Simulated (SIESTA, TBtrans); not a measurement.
# two Ag(100) faces with their outer planes 2.6 Å apart: electron transport, first of a series, part 2 of 4

Aim: the trend of the conductance over a series that starts from two Ag(100) faces with their outer planes 2.6 Å apart. The current runs along the third cell vector; the first and last atoms are layers of the leads.

SIESTA 5.4.2 and TBtrans 5.4.2; PBEsol, numerical atomic orbitals (DZP), PseudoDojo norm-conserving files converted to PSML; Green functions with half-infinite leads (the session's first sound run).

So far. Step 2 (The electrode): SIESTA lists orbital radii in bohr. The longest on the lead's atoms, 6.83 bohr, is 3.61 Å, so two such orbitals overlap up to 7.23 Å; the nearest atoms of layers two apart are 10.58 Å apart. The projectors of the pseudopotentials let the Hamiltonian reach a little farther than the overlap. Step 3 (The junction at zero bias, case gap 2.6 Å): This run is periodic; the leads' self-energies come in only at the next step.

## Step 4: T(E) at 0 V, case gap 2.6 Å

This step: PBEsol, numerical atomic orbitals (DZP), PseudoDojo norm-conserving files converted to PSML; Hamiltonian of the periodic cell between leads' self-energies (TBtrans 5.4.2).

With the Hamiltonian fixed, the transmission follows on an energy grid along the real axis; no further self-consistency is needed.

TBT.fdf

```
TS.Voltage 0 eV
TBT.HS DEV.TSHS
%block TBT.k
  18 0 0 0.0
  0 18 0 0.0
  0 0 1 0.0
%endblock TBT.k
%block TBT.Contour.line
  from -1.02 eV to 1.02 eV
  delta 0.04 eV
  method mid-rule
%endblock TBT.Contour.line
TBT.T.Bulk true
TBT.DOS.Gf true
TBT.T.Eig 0
TBT.Elecs.Eta 0.0001 eV
%include DEV.fdf
```

On the command line:

```console
$ OMP_NUM_THREADS=1 mpirun -n 4 tbtrans TBT.fdf > s0.tbt0.out
```

The program printed:

```text
[set-up: chosen lines alone; mixer, timer, moment and ruler lines and repeats of a warning are left out throughout]
                           *  WELCOME TO TBtrans  *
reinit: Reading from file TBT.fdf
reinit: System Label: DEV
tbt: Number of transport k-points = 164
tbt: Electronic temperature (reference)             =  300.0000 K
tbt: No applied bias
tbt:           >> Electrodes <<
tbt: >> Left
tbt:   Chemical shift                               =    0.000000 eV
tbt:   Electronic temperature                       =  300.000000 K
tbt:   Electrode self-energy imaginary Eta          =  0.1000E-03 eV
tbt: >> Right
tbt:   Chemical shift                               =    0.000000 eV
tbt:   Electronic temperature                       =  300.000000 K
tbt:   Electrode self-energy imaginary Eta          =  0.1000E-03 eV
ts:              >> TBtrans contour <<
 Left principal cell is perfect!
 Right principal cell is perfect!
Region (4): [A]-device
  [ 5 -- 8 ]
  [ 1 -- 4 ]
  [ 5 -- 7 ]
  [ 9 -- 12 ]
  [ 6 -- 8 ]
Region (3): [TRI] device region
tbt: [memory] sum of electrode and sparse: 4.475 MB
tbt: Estimated file size of DEV.TBT.nc: 7.379 MB
[...]
Currents (ensure entire Fermi function window):
Left -> Right, V [V] / I [A]:  0.00000     V /  0.00000     A
Left -> Right, V [V] / P [W]:  0.00000     V /  0.00000     W
```

Elapsed: 2.8 min, on 4 MPI ranks of Arm Neoverse N1, shared host; peak memory 0.18 GiB.

This step gave:

- transmission at the Fermi level: 0.8101
- open channels of the lead: 0.9041
- conductance: 0.8100 G₀
- conductance per area: 7.29e14 S/m²
- thermopower: -0.9438 μV/K

One spin. Transmission against energy, zero at the Fermi level:

```
energy (eV)  transmission
     -1.000         0.688
     -0.800         0.714
     -0.600         0.738
     -0.400         0.759
     -0.200         0.787
      0.000         0.810
      0.200         0.833
      0.400         0.844
      0.600         0.869
      0.800         0.849
      1.000         0.868
```

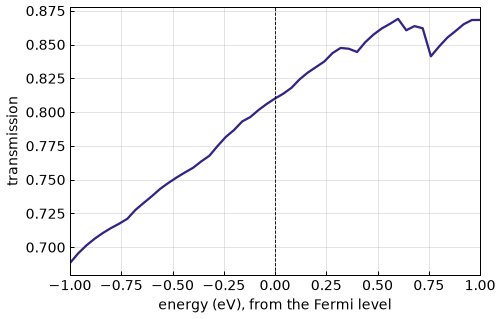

Transmission against energy.

At the mean Fermi level; k in fractions of b1, b2. Transmission by k, the first 40 of 164 rows:

| k1 | k2 | weight | t |
| --- | --- | --- | --- |
| -0.4444 | 0 | 0.006173 | 0.9615 |
| -0.3889 | 0 | 0.006173 | 0.9658 |
| -0.3333 | 0 | 0.006173 | 0.9736 |
| -0.2778 | 0 | 0.006173 | 0.9835 |
| -0.2222 | 0 | 0.006173 | 0.9931 |
| -0.1667 | 0 | 0.006173 | 0.9992 |
| -0.1111 | 0 | 0.006173 | 0.999 |
| -0.05556 | 0 | 0.006173 | 0.9927 |
| 0 | 0 | 0.003086 | 0.9882 |
| 0.5 | 0 | 0.003086 | 1.74e-9 |
| -0.4444 | 0.05556 | 0.006173 | 0.9498 |
| -0.3889 | 0.05556 | 0.006173 | 0.9615 |
| -0.3333 | 0.05556 | 0.006173 | 0.9705 |
| -0.2778 | 0.05556 | 0.006173 | 0.9809 |
| -0.2222 | 0.05556 | 0.006173 | 0.9912 |
| -0.1667 | 0.05556 | 0.006173 | 0.9983 |
| -0.1111 | 0.05556 | 0.006173 | 0.9997 |
| -0.05556 | 0.05556 | 0.006173 | 0.9958 |
| 0 | 0.05556 | 0.006173 | 0.9927 |
| 0.05556 | 0.05556 | 0.006173 | 0.9958 |
| 0.1111 | 0.05556 | 0.006173 | 0.9997 |
| 0.1667 | 0.05556 | 0.006173 | 0.9983 |
| 0.2222 | 0.05556 | 0.006173 | 0.9912 |
| 0.2778 | 0.05556 | 0.006173 | 0.9809 |
| 0.3333 | 0.05556 | 0.006173 | 0.9705 |
| 0.3889 | 0.05556 | 0.006173 | 0.9615 |
| 0.4444 | 0.05556 | 0.006173 | 0.9498 |
| 0.5 | 0.05556 | 0.006173 | 3.15e-7 |
| -0.4444 | 0.1111 | 0.006173 | 0.9159 |
| -0.3889 | 0.1111 | 0.006173 | 0.9483 |
| -0.3333 | 0.1111 | 0.006173 | 0.9611 |
| -0.2778 | 0.1111 | 0.006173 | 0.9729 |
| -0.2222 | 0.1111 | 0.006173 | 0.9848 |
| -0.1667 | 0.1111 | 0.006173 | 0.9945 |
| -0.1111 | 0.1111 | 0.006173 | 0.9994 |
| -0.05556 | 0.1111 | 0.006173 | 0.9997 |
| 0 | 0.1111 | 0.006173 | 0.999 |
| 0.05556 | 0.1111 | 0.006173 | 0.9997 |
| 0.1111 | 0.1111 | 0.006173 | 0.9994 |
| 0.1667 | 0.1111 | 0.006173 | 0.9945 |

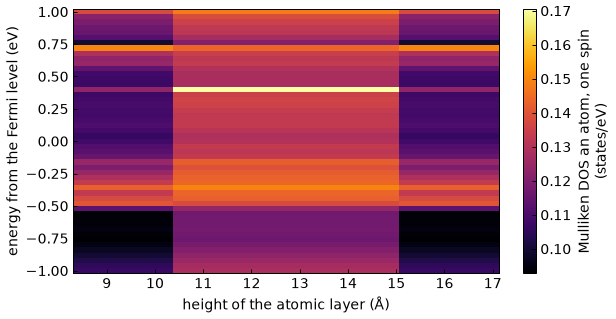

Mulliken DOS an atom, one spin over height of the atomic layer and energy from the Fermi level.

One spin. The open channels of the lead by energy, zero at the Fermi level:

```csv
energy (eV),open channels of the lead
-1.000,0.793
-0.880,0.793
-0.760,0.793
-0.640,0.818
-0.520,0.842
-0.400,0.867
-0.280,0.904
-0.160,0.929
-0.040,0.904
0.000,0.904
0.040,0.904
0.160,0.929
0.280,0.953
0.400,0.953
0.520,0.953
0.640,0.966
0.760,0.941
0.880,0.978
1.000,1.00
```

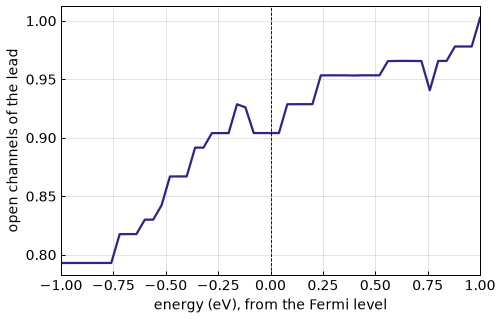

Open channels of the lead, plotted against energy.

One spin; device region. Table of density of states, device by energy, zero at the Fermi level; read off at these points:

```
energy (eV)  density of states, device (states/eV)
     -1.000                                  0.470
     -0.880                                  0.446
     -0.760                                  0.419
     -0.640                                  0.424
     -0.520                                  0.474
     -0.400                                  0.553
     -0.360                                  0.584
     -0.280                                  0.543
     -0.160                                  0.533
     -0.040                                  0.489
      0.000                                  0.477
      0.040                                  0.470
      0.160                                  0.486
      0.280                                  0.490
      0.400                                  0.588
      0.520                                  0.474
      0.640                                  0.511
      0.720                                  0.587
      0.760                                  0.441
      0.880                                  0.498
      1.000                                  0.571
```

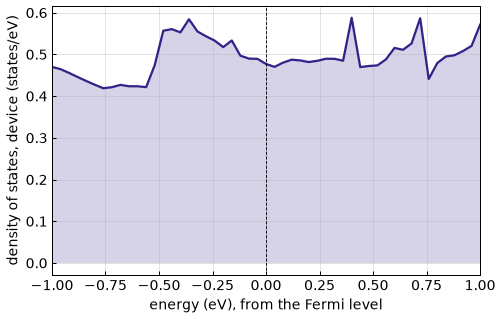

Density of states, device, plotted against energy.

The conductance is 0.810 G0. By hand: With G0 = 2e²/h = 77.48 µS, G = 0.810 × 77.48 µS = 62.8 µS, a resistance of 15.9 kΩ a cell. Mott's formula S = −(π²k²T/3e) d ln T/dE has the factor 7.33 µV/K × eV at 300 K; T(−0.05 eV) = 0.8050 and T(+0.05 eV) = 0.8147 give a slope of 0.120 per eV and S ≈ -0.879 µV/K, against -0.944 from the full integral. Per area that is a resistance of 0.00137 Ω µm², or 0.147 fΩ m² once the contact resistance of the lead's 0.9069 channels (thermal mean) is taken off.

## Step 5: Self-consistent junction, 0 V, case gap 3.1 Å

This step: PBEsol, numerical atomic orbitals (DZP), PseudoDojo norm-conserving files converted to PSML; periodic run of the junction (SIESTA 5.4.2).

Changed here: gap 3.1 Å.

DEV.fdf

```
SystemLabel DEV
NumberOfAtoms 12
NumberOfSpecies 1
%block ChemicalSpeciesLabel
  1 47 Ag
%endblock ChemicalSpeciesLabel
LatticeConstant 1.0 Ang
%block LatticeVectors
  2.934493 0.000000 0.000000
  0.000000 2.934493 0.000000
  0.000000 0.000000 25.925000
%endblock LatticeVectors
AtomicCoordinatesFormat Ang
%block AtomicCoordinatesAndAtomicSpecies
  0.000000 0.000000 1.037500 1
  1.467247 1.467247 3.112500 1
  0.000000 0.000000 5.187500 1
  1.467247 1.467247 7.262500 1
  0.000000 0.000000 9.337500 1
  1.467247 1.467247 11.412500 1
  0.000000 0.000000 14.512500 1
  1.467247 1.467247 16.587500 1
  0.000000 0.000000 18.662500 1
  1.467247 1.467247 20.737500 1
  0.000000 0.000000 22.812500 1
  1.467247 1.467247 24.887500 1
%endblock AtomicCoordinatesAndAtomicSpecies
XC.Functional GGA
XC.Authors PBEsol
PAO.BasisSize DZP
PAO.EnergyShift 0.01 Ry
PAO.SplitNorm 0.15
Mesh.Cutoff 300 Ry
ElectronicTemperature 300 K
Spin non-polarized
MaxSCFIterations 200
SCF.MustConverge true
SCF.DM.Tolerance 0.0001
SCF.H.Tolerance 0.001 eV
SCF.Mixer.Method Pulay
SCF.Mixer.Weight 0.05
SCF.Mixer.History 10
WriteMullikenPop 1
%block kgrid.MonkhorstPack
  10 0 0 0.0
  0 10 0 0.0
  0 0 2 0.0
%endblock kgrid.MonkhorstPack
%block TS.Elecs
  Left
  Right
%endblock TS.Elecs
%block TS.Elec.Left
  HS ELEC.TSHS
  DM-init bulk
  chemical-potential Left
  semi-inf-direction -A3
  electrode-position 1
  bulk true
  Eta 0.0001 eV
  Out-of-core false
  tbt.Out-of-core false
%endblock TS.Elec.Left
%block TS.Elec.Right
  HS ELEC.TSHS
  DM-init bulk
  chemical-potential Right
  semi-inf-direction +A3
  electrode-position end -1
  bulk true
  Eta 0.0001 eV
  Out-of-core false
  tbt.Out-of-core false
%endblock TS.Elec.Right
%block TS.ChemPots
  Left
  Right
%endblock TS.ChemPots
%block TS.ChemPot.Left
  mu V/2
  contour.eq
    begin
      C-Left
      T-Left
    end
%endblock TS.ChemPot.Left
%block TS.Contour.C-Left
  part circle
  from -110.0 eV + V/2 to -10 kT + V/2
  points 40
  method g-legendre
%endblock TS.Contour.C-Left
%block TS.Contour.T-Left
  part tail
  from prev to inf
  points 10
  method g-fermi
%endblock TS.Contour.T-Left
%block TS.ChemPot.Right
  mu -V/2
  contour.eq
    begin
      C-Right
      T-Right
    end
%endblock TS.ChemPot.Right
%block TS.Contour.C-Right
  part circle
  from -110.0 eV - V/2 to -10 kT - V/2
  points 40
  method g-legendre
%endblock TS.Contour.C-Right
%block TS.Contour.T-Right
  part tail
  from prev to inf
  points 10
  method g-fermi
%endblock TS.Contour.T-Right
TS.Elecs.Neglect.Principal true
TS.Contours.Eq.Pole 2.5 eV
%block TS.Contours.nEq
  neq
%endblock TS.Contours.nEq
%block TS.Contour.nEq.neq
  part line
  from -|V|/2 - 5 kT to |V|/2 + 5 kT
  delta 0.02 eV
  method mid-rule
%endblock TS.Contour.nEq.neq
Diag.ParallelOverK true
SaveElectrostaticPotential true
DM.UseSaveDM true
SolutionMethod diagon
TS.HS.Save true
```

On the command line:

```console
$ OMP_NUM_THREADS=1 mpirun -n 4 siesta DEV.fdf > s1.scf0.out
```

The program printed:

```text
[...]
initatomlists: Number of atoms, orbitals, and projectors:     12   228   216
siesta: k-grid: Number of k-points = 116
Attempting to read DM from file... Failed...
InitMesh: MESH = 32 x 32 x 288 = 294912
[...]
iscf     Eharris(eV)        E_KS(eV)     FreeEng(eV)     dDmax    Ef(eV) dHmax(eV)
[...]
scf:   17   -50564.795492   -50564.795559   -50564.805759  0.000574 -2.354643  0.008376
   scf:   18   -50564.795560   -50564.795560   -50564.805760  0.000032 -2.354627  0.001198
   scf:   19   -50564.795563   -50564.795562   -50564.805761  0.000086 -2.354693  0.001088
   scf:   20   -50564.795562   -50564.795562   -50564.805761  0.000016 -2.354703  0.000412
[...]
SCF Convergence by DM+H criterion
max |DM_out - DM_in|         :     0.0000159064
max |H_out - H_in|      (eV) :     0.0004115947
SCF cycle converged after 20 iterations
siesta:         Total =  -50564.795562
siesta:         Fermi =      -2.354703
Job completed
```

Elapsed: 73 s, on 4 MPI ranks; peak memory 0.81 GiB.

The potential energy less E_F, planar mean oscillates, so the rows of the table below give means over windows of 2.07 Å about each position, cut where the curve ends. Its maxima inside the range that stand out by 2 % of the span (Å: eV): 2.1: -0.289, 4.1: -0.297, 6.2: -0.324, 8.3: -0.316, 10.4: -0.298, 13.0: 3.56, 15.6: -0.298, 17.6: -0.316, 19.7: -0.324, 21.8: -0.297, 23.9: -0.289. Its minima: 1.1: -23.5, 3.2: -23.5, 5.2: -23.6, 7.3: -23.6, 9.4: -23.6, 11.4: -23.6, 14.5: -23.6, 16.6: -23.6, 18.6: -23.6, 20.7: -23.6, 22.8: -23.5, 24.8: -23.5.

Electrostatic, planar mean. Potential energy less E_F, planar mean against z; means over each step:

| z (Å) | potential energy less E_F, planar mean (eV) |
| --- | --- |
| 1.03 | -10.0 |
| 3.10 | -10.0 |
| 5.17 | -10.1 |
| 7.24 | -10.1 |
| 9.31 | -10.1 |
| 11.38 | -9.75 |
| 13.45 | -2.91 |
| 15.52 | -9.99 |
| 17.59 | -10.0 |
| 19.66 | -10.0 |
| 21.73 | -9.99 |
| 23.80 | -9.98 |

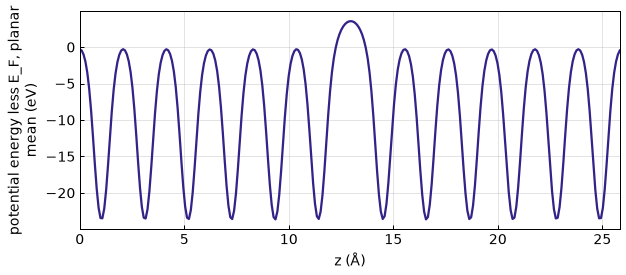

Potential energy less E_F, planar mean, plotted against z.

Counted from each run's Fermi level, the end layer's on-site energies lie 0.029 eV from those of the bulk electrode, a small step on average.

## Step 6: Transmission at zero bias, case gap 3.1 Å

This step: PBEsol, numerical atomic orbitals (DZP), PseudoDojo norm-conserving files converted to PSML; Hamiltonian of the periodic cell between leads' self-energies (TBtrans 5.4.2).

TBT.fdf is that of step 4.

On the command line:

```console
$ OMP_NUM_THREADS=1 mpirun -n 4 tbtrans TBT.fdf > s1.tbt0.out
```

The program printed:

```text
[set-up: chosen lines alone; mixer, timer, moment and ruler lines and repeats of a warning are left out throughout]
                           *  WELCOME TO TBtrans  *
reinit: Reading from file TBT.fdf
reinit: System Label: DEV
tbt: Number of transport k-points = 164
tbt: Electronic temperature (reference)             =  300.0000 K
tbt: No applied bias
tbt:           >> Electrodes <<
tbt: >> Left
tbt:   Chemical shift                               =    0.000000 eV
tbt:   Electronic temperature                       =  300.000000 K
[...]
tbt:   Chemical shift                               =    0.000000 eV
tbt:   Electronic temperature                       =  300.000000 K
tbt:   Electrode self-energy imaginary Eta          =  0.1000E-03 eV
ts:              >> TBtrans contour <<
 Left principal cell is perfect!
 Right principal cell is perfect!
Region (4): [A]-device
  [ 5 -- 8 ]
  [ 1 -- 4 ]
  [ 5 -- 7 ]
  [ 9 -- 12 ]
  [ 6 -- 8 ]
Region (3): [TRI] device region
tbt: [memory] sum of electrode and sparse: 4.441 MB
tbt: Estimated file size of DEV.TBT.nc: 7.379 MB
[...]
Currents (ensure entire Fermi function window):
Left -> Right, V [V] / I [A]:  0.00000     V /  0.00000     A
Left -> Right, V [V] / P [W]:  0.00000     V /  0.00000     W
```

Wall time 2.8 min (4 MPI ranks); peak memory 0.19 GiB.

One spin. The transmission by energy, zero at the Fermi level:

```csv
energy (eV),transmission
-1.000,0.503
-0.920,0.515
-0.800,0.531
-0.720,0.540
-0.600,0.556
-0.520,0.566
-0.400,0.579
-0.320,0.588
-0.200,0.603
-0.120,0.613
0.000,0.627
0.120,0.641
0.200,0.650
0.320,0.663
0.400,0.670
0.480,0.680
0.600,0.692
0.720,0.697
0.800,0.680
0.880,0.689
1.000,0.701
```

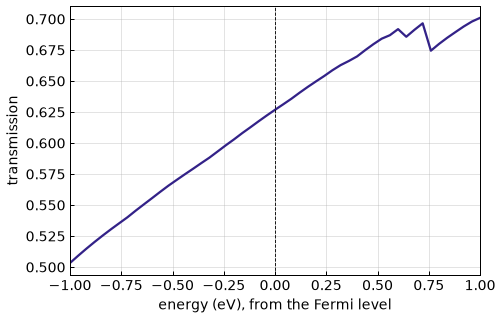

Transmission, plotted against energy.

The conductance is 0.627 G0, 23 % under that of the case gap 2.6 Å. By hand: Mott's formula S = −(π²k²T/3e) d ln T/dE has the factor 7.33 µV/K × eV at 300 K; T(−0.05 eV) = 0.6211 and T(+0.05 eV) = 0.6324 give a slope of 0.180 per eV and S ≈ -1.32 µV/K, against -1.33 from the full integral. Per area that is a resistance of 0.00177 Ω µm², or 0.548 fΩ m² once the contact resistance of the lead's 0.9069 channels (thermal mean) is taken off.

## Step 7: The junction at zero bias, case gap 3.6 Å

This step: PBEsol, numerical atomic orbitals (DZP), PseudoDojo norm-conserving files converted to PSML; periodic run of the junction (SIESTA 5.4.2).

Changed here: gap 3.6 Å.

Edit DEV.fdf of step 5 so:

```diff
@@ -10,3 +10,3 @@
   0.000000 2.934493 0.000000
-  0.000000 0.000000 25.925000
+  0.000000 0.000000 26.425000
 %endblock LatticeVectors
@@ -20,8 +20,8 @@
   1.467247 1.467247 11.412500 1
-  0.000000 0.000000 14.512500 1
-  1.467247 1.467247 16.587500 1
-  0.000000 0.000000 18.662500 1
-  1.467247 1.467247 20.737500 1
-  0.000000 0.000000 22.812500 1
-  1.467247 1.467247 24.887500 1
+  0.000000 0.000000 15.012500 1
+  1.467247 1.467247 17.087500 1
+  0.000000 0.000000 19.162500 1
+  1.467247 1.467247 21.237500 1
+  0.000000 0.000000 23.312500 1
+  1.467247 1.467247 25.387500 1
 %endblock AtomicCoordinatesAndAtomicSpecies
```

On the command line:

```console
$ OMP_NUM_THREADS=1 mpirun -n 4 siesta DEV.fdf > s2.scf0.out
```

The program printed:

```text
[...]
initatomlists: Number of atoms, orbitals, and projectors:     12   228   216
siesta: k-grid: Number of k-points = 116
Attempting to read DM from file... Failed...
InitMesh: MESH = 32 x 32 x 288 = 294912
[...]
iscf     Eharris(eV)        E_KS(eV)     FreeEng(eV)     dDmax    Ef(eV) dHmax(eV)
[...]
scf:   17   -50564.455355   -50564.455605   -50564.464326  0.000566 -2.381402  0.051941
   scf:   18   -50564.455677   -50564.455657   -50564.464392  0.000273 -2.381411  0.016388
   scf:   19   -50564.455650   -50564.455657   -50564.464400  0.000124 -2.381408  0.001417
   scf:   20   -50564.455652   -50564.455654   -50564.464400  0.000059 -2.381449  0.000973
[...]
SCF Convergence by DM+H criterion
max |DM_out - DM_in|         :     0.0000594919
max |H_out - H_in|      (eV) :     0.0009730556
SCF cycle converged after 20 iterations
siesta:         Total =  -50564.455654
siesta:         Fermi =      -2.381449
Job completed
```

Run time: 72 s. Hardware: 4 MPI ranks; peak memory 0.8 GiB.

The potential energy less E_F, planar mean oscillates, so the rows of the table below give means over windows of 2.11 Å about each position, cut where the curve ends. Its maxima inside the range that stand out by 2 % of the span (Å: eV): 2.1: -0.315, 4.1: -0.294, 6.2: -0.321, 8.3: -0.326, 10.4: -0.305, 13.2: 4.05, 16.1: -0.305, 18.2: -0.326, 20.2: -0.321, 22.3: -0.294, 24.3: -0.315. Its minima: 1.0: -23.6, 3.1: -23.6, 5.2: -23.5, 7.2: -23.6, 9.4: -23.7, 11.4: -23.6, 15.0: -23.6, 17.1: -23.7, 19.2: -23.6, 21.2: -23.5, 23.3: -23.6, 25.4: -23.6.

Electrostatic, planar mean. The potential energy less E_F, planar mean by z; means over each step:

```
z (Å)  potential energy less E_F, planar mean (eV)
 1.05                                        -9.85
 3.17                                        -9.85
 5.28                                        -9.88
 7.39                                        -9.87
 9.50                                        -9.90
11.61                                        -9.30
13.72                                       0.0580
15.83                                        -10.2
17.94                                        -10.2
20.05                                        -10.2
22.16                                        -10.2
24.27                                        -10.2
```

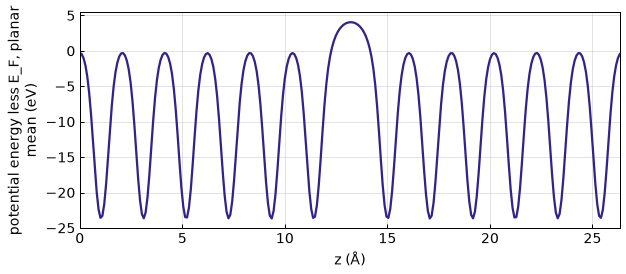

Potential energy less E_F, planar mean, plotted against z.

Counted from each run's Fermi level, the end layer's on-site energies lie 0.021 eV from those of the bulk electrode, a small step on average.

## Step 8: T(E) at 0 V, case gap 3.6 Å

This step: PBEsol, numerical atomic orbitals (DZP), PseudoDojo norm-conserving files converted to PSML; Hamiltonian of the periodic cell between leads' self-energies (TBtrans 5.4.2).

TBT.fdf is that of step 6.

On the command line:

```console
$ OMP_NUM_THREADS=1 mpirun -n 4 tbtrans TBT.fdf > s2.tbt0.out
```

The program printed:

```text
[set-up: chosen lines alone; mixer, timer, moment and ruler lines and repeats of a warning are left out throughout]
                           *  WELCOME TO TBtrans  *
reinit: Reading from file TBT.fdf
reinit: System Label: DEV
tbt: Number of transport k-points = 164
tbt: Electronic temperature (reference)             =  300.0000 K
tbt: No applied bias
tbt:           >> Electrodes <<
tbt: >> Left
tbt:   Chemical shift                               =    0.000000 eV
tbt:   Electronic temperature                       =  300.000000 K
[...]
tbt:   Chemical shift                               =    0.000000 eV
tbt:   Electronic temperature                       =  300.000000 K
tbt:   Electrode self-energy imaginary Eta          =  0.1000E-03 eV
ts:              >> TBtrans contour <<
 Left principal cell is perfect!
 Right principal cell is perfect!
Region (4): [A]-device
  [ 5 -- 8 ]
  [ 1 -- 4 ]
  [ 5 -- 7 ]
  [ 9 -- 12 ]
  [ 6 -- 8 ]
Region (3): [TRI] device region
tbt: [memory] sum of electrode and sparse: 4.423 MB
tbt: Estimated file size of DEV.TBT.nc: 7.379 MB
[...]
Currents (ensure entire Fermi function window):
Left -> Right, V [V] / I [A]:  0.00000     V /  0.00000     A
Left -> Right, V [V] / P [W]:  0.00000     V /  0.00000     W
```

The job ended after 2.8 min (4 MPI ranks; peak memory 0.24 GiB).

One spin. Transmission against energy, zero at the Fermi level:

```
energy (eV)  transmission
     -1.000         0.314
     -0.800         0.336
     -0.600         0.359
     -0.400         0.382
     -0.200         0.405
      0.000         0.430
      0.200         0.454
      0.400         0.478
      0.600         0.500
      0.800         0.505
      1.000         0.526
```

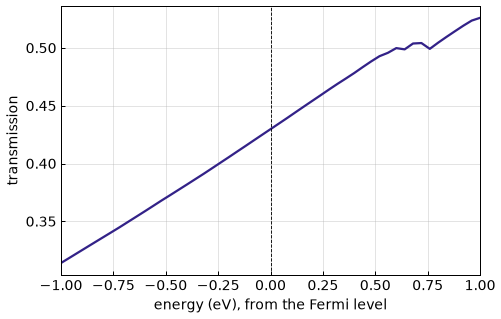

Transmission, plotted against energy.

The conductance is 0.430 G0, 0.53 times that of the case gap 2.6 Å. Per area that is a resistance of 0.00259 Ω µm², or 1.36 fΩ m² once the contact resistance of the lead's 0.9069 channels (thermal mean) is taken off.

[end of part 2 of 4]

[Logs are printed without paths, hosts, clocks, repeated set-up lines and the standing remarks that a program may print on its own settings, such as how far it seeks lower states.]

[Hosts, paths, dates, database ids (printed as entryN), source tags and the programs' standing remarks are cut or masked in the printed files.]

[The hand estimate by Mott's formula is printed only where it lies within 25 % of the full integral.]
